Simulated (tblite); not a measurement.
# C$_{2}$H$_{9}$NO$_{2}$Si$_{2}$: saddle-point search

C$_{2}$H$_{9}$NO$_{2}$Si$_{2}$, SMILES CC(=O)O[SiH2][SiH2]N, computed with GFN2-xTB saddle search (eigenvector following) and harmonic vibrations, gas phase (tblite 0.8.0).

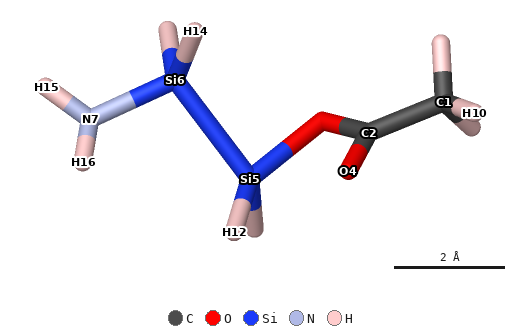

*The input geometry (stick view, seen at a tilt; atoms are numbered from 1 in the order of the input).*

Input
```
{"job": {"xc": "GFN2-xTB", "basis": "xTB", "kind": "saddle"}, "charge": 0, "multiplicity": 1}
C      3.153450     0.019991     0.347324
C      1.764818    -0.095729    -0.186359
O      1.002767     0.902117    -0.243628
O      1.288981    -1.170552    -0.599168
Si    -0.415790    -0.137941    -1.030166
Si    -1.787160     0.262935     0.757503
N     -3.360210     0.106667     0.070808
H      3.732619     0.652010    -0.323836
H      3.127018     0.498817     1.323616
H      3.615187    -0.960320     0.417813
H     -0.234150     0.690342    -2.223212
H     -0.825299    -1.417576    -1.672238
H     -1.801623     1.622125     1.314562
H     -1.531738    -0.611275     1.931937
H     -4.166683     0.322165     0.634399
H     -3.562188    -0.683776    -0.519354
```

The first line tells a small driver script what to run in tblite; the rest is the geometry in Å.

Run on 1 CPU thread, shared host.

Run as:
```bash
OMP_NUM_THREADS=1 python <driver script> task.json out
```

Output
```
step      E/eV     max force
  0    -637.86355   0.4183
  1    -637.84562   0.2731
  2    -637.84808   0.5021
  3    -637.84701   0.2142
  4    -637.85175   0.2506
  5    -637.85906   0.2782
  6    -637.86771   0.2223
  7    -637.87639   0.3033
  8    -637.88040   0.1181
  9    -637.87570   0.7276
 10    -637.88245   0.0284
 11    -637.88354   0.0298
 12    -637.88358   0.0265
 13    -637.88365   0.0159
 14    -637.88365   0.0135
 15    -637.88346   0.0815
 16    -637.88372   0.0205
 17    -637.88376   0.0278
 18    -637.88367   0.0336
 19    -637.88377   0.0248
 20    -637.88385   0.0042
 21    -637.88372   0.0894
 22    -637.88388   0.0245
 23    -637.88388   0.0020
 24    -637.77205   1.5041
 25    -637.87951   0.3497
 26    -637.88336   0.0661
 27    -637.88349   0.0199
 28    -637.88350   0.0054
 29    -637.88350   0.0051
 30    -637.88352   0.0051
 31    -637.88353   0.0052
 32    -637.88353   0.0035
lowest wavenumbers (cm-1): -291.1 17.3 30.8 67.9 104.1 160.4
```

Trajectory as extended XYZ (Å, eV, eV/Å), 12 frames, from step=0 to step=32
```
16
Properties=species:S:1:pos:R:3:forces:R:3 step=0 energy=-637.86355
C     3.1535    0.0200    0.3473   -0.0020   0.0010   0.0010
C     1.7648   -0.0957   -0.1864   -0.0050  -0.0020   0.0090
O     1.0028    0.9021   -0.2436    0.2800   0.2080   0.1470
O     1.2890   -1.1706   -0.5992   -0.3240   0.1840  -0.0800
Si   -0.4158   -0.1379   -1.0302    0.0550  -0.4110  -0.0550
Si   -1.7872    0.2629    0.7575   -0.0160  -0.0040   0.0210
N    -3.3602    0.1067    0.0708    0.0100   0.0010   0.0040
H     3.7326    0.6520   -0.3238    0.0140   0.0080   0.0090
H     3.1270    0.4988    1.3236    0.0060   0.0120   0.0020
H     3.6152   -0.9603    0.4178   -0.0130  -0.0100  -0.0050
H    -0.2342    0.6903   -2.2232   -0.0150   0.0230  -0.0040
H    -0.8253   -1.4176   -1.6722   -0.0080  -0.0140  -0.0170
H    -1.8016    1.6221    1.3146    0.0030  -0.0030  -0.0170
H    -1.5317   -0.6113    1.9319    0.0040   0.0100  -0.0110
H    -4.1667    0.3222    0.6344    0.0160  -0.0090  -0.0060
H    -3.5622   -0.6838   -0.5194   -0.0050   0.0070   0.0040
16
Properties=species:S:1:pos:R:3:forces:R:3 step=2 energy=-637.84808
C     3.1388    0.0016    0.3733   -0.0190  -0.0110  -0.0040
C     1.7628   -0.1336   -0.1914   -0.2350  -0.0430  -0.0800
O     1.0481    0.8965   -0.3961    0.2250  -0.4240   0.0240
O     1.2523   -1.2322   -0.4772    0.0010   0.4920   0.1000
Si   -0.4254   -0.0931   -1.0696    0.0060  -0.0170  -0.1280
Si   -1.7607    0.2720    0.7490   -0.0080  -0.0050   0.0090
N    -3.3405    0.0738    0.0907    0.0070   0.0000   0.0090
H     3.7366    0.6178   -0.2953    0.0140   0.0080   0.0000
H     3.0830    0.5067    1.3359    0.0000   0.0020  -0.0060
H     3.5975   -0.9768    0.4892   -0.0230   0.0180  -0.0080
H    -0.3911    0.8130   -2.2341   -0.0240  -0.0480   0.0920
H    -0.7661   -1.3649   -1.7560    0.0430   0.0330  -0.0030
H    -1.7922    1.6408    1.2819    0.0030  -0.0050  -0.0030
H    -1.4635   -0.5764    1.9298    0.0030   0.0030  -0.0080
H    -4.1432    0.2772    0.6637    0.0100  -0.0040   0.0020
H    -3.5365   -0.7223   -0.4936   -0.0020   0.0010   0.0050
16
Properties=species:S:1:pos:R:3:forces:R:3 step=5 energy=-637.85906
C     3.1426    0.0036    0.3682    0.0030   0.0030   0.0030
C     1.7578   -0.1268   -0.1752   -0.1180  -0.0340  -0.0480
O     1.0614    0.9020   -0.4128    0.1140  -0.1880  -0.0050
O     1.2227   -1.2229   -0.4203    0.0000   0.2710   0.0630
Si   -0.4189   -0.1047   -1.0703   -0.0050  -0.0180  -0.0570
Si   -1.7612    0.2545    0.7439   -0.0010  -0.0010   0.0040
N    -3.3435    0.0773    0.0854    0.0000  -0.0070   0.0040
H     3.7361    0.6095   -0.3158   -0.0170  -0.0220   0.0270
H     3.1042    0.5207    1.3262    0.0020  -0.0170  -0.0250
H     3.5954   -0.9770    0.4886   -0.0200   0.0210   0.0000
H    -0.4153    0.8279   -2.2113   -0.0200  -0.0210   0.0370
H    -0.7233   -1.3692   -1.7819    0.0260   0.0220  -0.0030
H    -1.7817    1.6223    1.2807    0.0070  -0.0050   0.0010
H    -1.4776   -0.5997    1.9228    0.0090  -0.0030  -0.0040
H    -4.1411    0.3075    0.6556    0.0130  -0.0100  -0.0010
H    -3.5577   -0.7251   -0.4839    0.0060   0.0060   0.0040
16
Properties=species:S:1:pos:R:3:forces:R:3 step=8 energy=-637.88040
C     3.0946   -0.0310    0.4038    0.0480  -0.0070  -0.0260
C     1.7222   -0.0848   -0.1817    0.0210   0.0220  -0.0060
O     1.1125    0.9580   -0.5307    0.0550  -0.0290  -0.0100
O     1.1064   -1.1544   -0.3544   -0.0220  -0.0150   0.0150
Si   -0.4176   -0.0733   -1.1267   -0.0160   0.0080  -0.0130
Si   -1.7146    0.2728    0.7206   -0.0270  -0.0120  -0.0040
N    -3.3102    0.0151    0.1230    0.0190   0.0060   0.0190
H     3.7579    0.4938   -0.2867   -0.0660  -0.0550   0.0810
H     3.0620    0.5347    1.3347    0.0130  -0.0210  -0.0360
H     3.4652   -1.0383    0.5903   -0.0470   0.1050  -0.0200
H    -0.4896    0.9070   -2.2252   -0.0010  -0.0080   0.0110
H    -0.6712   -1.3178   -1.8855    0.0080   0.0130   0.0000
H    -1.7617    1.6507    1.2299    0.0010  -0.0050   0.0040
H    -1.3543   -0.5423    1.9072    0.0000   0.0030  -0.0160
H    -4.0969    0.2056    0.7221    0.0130  -0.0020  -0.0010
H    -3.5046   -0.7960   -0.4407    0.0020  -0.0050   0.0010
16
Properties=species:S:1:pos:R:3:forces:R:3 step=11 energy=-637.88354
C     3.0642   -0.0356    0.4288    0.0030   0.0000  -0.0080
C     1.7106   -0.0690   -0.1982   -0.0030   0.0060  -0.0030
O     1.1368    0.9757   -0.5903    0.0150  -0.0250   0.0060
O     1.0708   -1.1300   -0.3566    0.0060   0.0130   0.0010
Si   -0.4191   -0.0680   -1.1642   -0.0040   0.0020   0.0000
Si   -1.6882    0.2734    0.7039   -0.0120  -0.0040  -0.0010
N    -3.2963    0.0026    0.1485    0.0060   0.0000   0.0050
H     3.7601    0.4642   -0.2430   -0.0110  -0.0090   0.0130
H     3.0142    0.5426    1.3502    0.0020  -0.0020  -0.0050
H     3.4043   -1.0454    0.6413   -0.0080   0.0150  -0.0050
H    -0.5038    0.9179   -2.2557    0.0000   0.0000   0.0010
H    -0.6634   -1.3093   -1.9290    0.0010   0.0010   0.0000
H    -1.7309    1.6486    1.2207   -0.0010  -0.0010   0.0000
H    -1.2925   -0.5437    1.8775   -0.0020   0.0030  -0.0050
H    -4.0667    0.1911    0.7689    0.0050  -0.0010  -0.0020
H    -3.5001   -0.8150   -0.4027    0.0020   0.0030   0.0030
16
Properties=species:S:1:pos:R:3:forces:R:3 step=14 energy=-637.88365
C     3.0627   -0.0389    0.4307    0.0020   0.0010   0.0030
C     1.7101   -0.0673   -0.1977    0.0010  -0.0020   0.0020
O     1.1386    0.9798   -0.5850   -0.0020   0.0070  -0.0020
O     1.0693   -1.1265   -0.3630   -0.0010  -0.0020   0.0000
Si   -0.4190   -0.0591   -1.1659    0.0010   0.0000  -0.0010
Si   -1.6889    0.2737    0.7032   -0.0020  -0.0020   0.0020
N    -3.2959   -0.0063    0.1498    0.0060  -0.0090  -0.0080
H     3.7685    0.4220   -0.2579   -0.0010  -0.0020   0.0010
H     3.0254    0.5729    1.3305    0.0000  -0.0020  -0.0040
H     3.3825   -1.0472    0.6765    0.0000   0.0010   0.0010
H    -0.5015    0.9330   -2.2518    0.0000   0.0000   0.0000
H    -0.6636   -1.2959   -1.9379    0.0000   0.0010   0.0000
H    -1.7392    1.6482    1.2212    0.0000  -0.0030  -0.0020
H    -1.2868   -0.5420    1.8754   -0.0010   0.0030  -0.0020
H    -4.0661    0.1805    0.7705   -0.0040   0.0000   0.0030
H    -3.4961   -0.8268   -0.3986    0.0030   0.0100   0.0070
16
Properties=species:S:1:pos:R:3:forces:R:3 step=17 energy=-637.88376
C     3.0596   -0.0504    0.4343    0.0160   0.0050   0.0030
C     1.7074   -0.0658   -0.1958    0.0000   0.0000  -0.0010
O     1.1412    0.9879   -0.5733    0.0010  -0.0030   0.0010
O     1.0630   -1.1206   -0.3749    0.0010   0.0030   0.0000
Si   -0.4188   -0.0384   -1.1697    0.0000   0.0000  -0.0010
Si   -1.6901    0.2825    0.7006   -0.0050   0.0000   0.0000
N    -3.2934   -0.0310    0.1546    0.0040  -0.0010   0.0000
H     3.7802    0.3501   -0.2780   -0.0170  -0.0110   0.0190
H     3.0442    0.6086    1.3011    0.0030  -0.0150  -0.0180
H     3.3470   -1.0561    0.7285   -0.0040   0.0210  -0.0040
H    -0.4953    0.9666   -2.2443    0.0000  -0.0010   0.0010
H    -0.6663   -1.2652   -1.9564    0.0000   0.0010   0.0010
H    -1.7640    1.6604    1.2065    0.0000  -0.0030  -0.0010
H    -1.2694   -0.5158    1.8782   -0.0010   0.0010  -0.0020
H    -4.0653    0.1457    0.7763    0.0010   0.0000   0.0000
H    -3.4800   -0.8585   -0.3877    0.0010   0.0030   0.0020
16
Properties=species:S:1:pos:R:3:forces:R:3 step=20 energy=-637.88385
C     3.0604   -0.0498    0.4339   -0.0030   0.0020   0.0020
C     1.7074   -0.0645   -0.1943    0.0000   0.0010   0.0010
O     1.1404    0.9899   -0.5686    0.0000   0.0000   0.0000
O     1.0638   -1.1192   -0.3762    0.0000  -0.0010   0.0000
Si   -0.4186   -0.0358   -1.1684    0.0000   0.0000   0.0000
Si   -1.6912    0.2792    0.7020   -0.0020   0.0000   0.0010
N    -3.2940   -0.0316    0.1532    0.0020  -0.0010  -0.0010
H     3.7833    0.3233   -0.2895    0.0030   0.0000  -0.0030
H     3.0560    0.6303    1.2834    0.0000   0.0010   0.0000
H     3.3369   -1.0508    0.7511    0.0010  -0.0040   0.0010
H    -0.4952    0.9718   -2.2404    0.0000   0.0000   0.0000
H    -0.6651   -1.2607   -1.9584    0.0000   0.0000   0.0000
H    -1.7651    1.6552    1.2127    0.0000  -0.0020   0.0000
H    -1.2721   -0.5235    1.8771   -0.0010   0.0010  -0.0020
H    -4.0665    0.1434    0.7747    0.0000   0.0000   0.0000
H    -3.4804   -0.8572   -0.3921    0.0010   0.0030   0.0020
16
Properties=species:S:1:pos:R:3:forces:R:3 step=23 energy=-637.88388
C     3.0607   -0.0475    0.4338    0.0000   0.0010   0.0010
C     1.7076   -0.0635   -0.1940    0.0000   0.0000   0.0000
O     1.1394    0.9901   -0.5687    0.0000   0.0000   0.0000
O     1.0650   -1.1189   -0.3757    0.0000   0.0000   0.0000
Si   -0.4186   -0.0373   -1.1679    0.0000   0.0000   0.0000
Si   -1.6911    0.2753    0.7030   -0.0010   0.0000   0.0000
N    -3.2945   -0.0281    0.1522    0.0010  -0.0010   0.0000
H     3.7848    0.3161   -0.2936    0.0000  -0.0010   0.0000
H     3.0591    0.6406    1.2768    0.0000   0.0000  -0.0020
H     3.3341   -1.0467    0.7597    0.0000   0.0000   0.0000
H    -0.4968    0.9702   -2.2399    0.0000   0.0000   0.0000
H    -0.6637   -1.2625   -1.9578    0.0000   0.0000   0.0000
H    -1.7606    1.6495    1.2191    0.0000  -0.0010   0.0000
H    -1.2754   -0.5333    1.8752    0.0000   0.0000  -0.0010
H    -4.0667    0.1467    0.7742    0.0000   0.0000   0.0000
H    -3.4833   -0.8508   -0.3966    0.0000   0.0010   0.0010
16
Properties=species:S:1:pos:R:3:forces:R:3 step=26 energy=-637.88336
C     3.0566   -0.0306    0.4405    0.0440   0.0390   0.0220
C     1.7095   -0.0595   -0.1992   -0.0020  -0.0020   0.0000
O     1.1384    0.9863   -0.5902    0.0010  -0.0040   0.0010
O     1.0688   -1.1195   -0.3621    0.0010   0.0030  -0.0010
Si   -0.4199   -0.0567   -1.1661    0.0000   0.0000  -0.0010
Si   -1.6869    0.2695    0.7062   -0.0070   0.0000   0.0010
N    -3.2950   -0.0059    0.1536    0.0060  -0.0040  -0.0010
H     3.7221    0.6153   -0.1312   -0.0430  -0.0370   0.0340
H     2.9586    0.3882    1.4434    0.0050  -0.0210  -0.0550
H     3.4613   -1.0370    0.5060   -0.0060   0.0190  -0.0010
H    -0.5095    0.9370   -2.2501    0.0010   0.0000   0.0010
H    -0.6604   -1.2933   -1.9396    0.0000   0.0010   0.0000
H    -1.7340    1.6415    1.2315   -0.0010  -0.0040  -0.0020
H    -1.2849   -0.5526    1.8741   -0.0020   0.0030  -0.0030
H    -4.0643    0.1749    0.7775    0.0000   0.0000   0.0000
H    -3.4961   -0.8212   -0.4020    0.0020   0.0060   0.0050
16
Properties=species:S:1:pos:R:3:forces:R:3 step=29 energy=-637.88350
C     3.0578   -0.0301    0.4401   -0.0010  -0.0050   0.0000
C     1.7099   -0.0606   -0.1985    0.0000   0.0000   0.0000
O     1.1375    0.9853   -0.5870    0.0000   0.0000   0.0000
O     1.0703   -1.1208   -0.3632    0.0000   0.0000   0.0000
Si   -0.4197   -0.0570   -1.1651    0.0000   0.0000   0.0000
Si   -1.6878    0.2692    0.7065    0.0000   0.0000   0.0000
N    -3.2954   -0.0053    0.1530    0.0000   0.0000   0.0000
H     3.7199    0.6152   -0.1322    0.0010   0.0020  -0.0020
H     2.9602    0.3888    1.4409    0.0000   0.0010   0.0020
H     3.4637   -1.0354    0.5056   -0.0010   0.0030   0.0000
H    -0.5075    0.9367   -2.2491    0.0000   0.0000   0.0000
H    -0.6616   -1.2932   -1.9386    0.0000   0.0000   0.0000
H    -1.7350    1.6410    1.2318    0.0000   0.0000   0.0000
H    -1.2869   -0.5529    1.8745    0.0000   0.0000   0.0000
H    -4.0650    0.1761    0.7762    0.0000   0.0000   0.0000
H    -3.4964   -0.8205   -0.4026    0.0000   0.0000   0.0000
16
Properties=species:S:1:pos:R:3:forces:R:3 step=32 energy=-637.88353
C     3.0558   -0.0387    0.4422    0.0020   0.0010   0.0010
C     1.7084   -0.0609   -0.1976    0.0000   0.0000   0.0000
O     1.1396    0.9895   -0.5797    0.0000   0.0000   0.0000
O     1.0661   -1.1180   -0.3710    0.0000   0.0000   0.0000
Si   -0.4196   -0.0440   -1.1679    0.0000   0.0000   0.0000
Si   -1.6886    0.2770    0.7040    0.0000   0.0000   0.0000
N    -3.2938   -0.0221    0.1562    0.0000   0.0000   0.0000
H     3.7288    0.5824   -0.1448   -0.0020  -0.0020   0.0020
H     2.9656    0.4054    1.4328    0.0010  -0.0010  -0.0030
H     3.4455   -1.0488    0.5295   -0.0010   0.0030   0.0000
H    -0.5023    0.9573   -2.2453    0.0000   0.0000   0.0000
H    -0.6643   -1.2743   -1.9498    0.0000   0.0000   0.0000
H    -1.7526    1.6520    1.2189    0.0000   0.0000   0.0000
H    -1.2742   -0.5312    1.8770    0.0000   0.0000   0.0000
H    -4.0644    0.1553    0.7793    0.0000   0.0000   0.0000
H    -3.4858   -0.8445   -0.3918    0.0000   0.0010   0.0000
```

Results in brief

- outcome: converged
- total energy: −637.8835 eV
- point group: C1
- wall time: 8.6 s
- peak memory: 0.2 GiB

Hardware used: one thread of Arm Neoverse V2. The machine was shared with other jobs.
